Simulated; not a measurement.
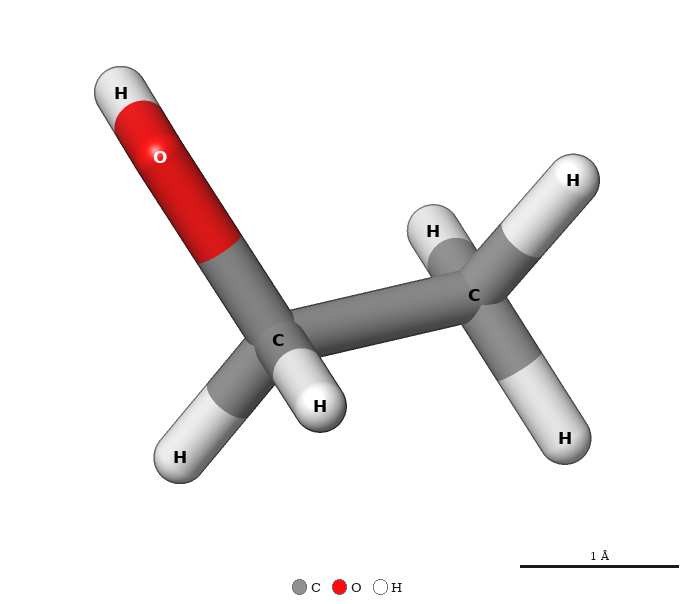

A stick model of a molecule.

Computed geometry: PBE0-D4/def2-TZVP optimisation. No frequency run is at hand to confirm it as a minimum.

**Give the formula.**

C2H6O, 9 atoms: 2 carbon, 6 hydrogen and 1 oxygen.

**Write the SMILES.**

CCO

**Name some functional groups or characteristic bonds that it holds.**

Among them: alcohol.

Cost: the PBE0-D4/def2-TZVP relaxation behind this (9 atoms in its input) needed 12 s (wall time) on 2 threads of Arm Neoverse V1. The host was shared, and the program was a development build.
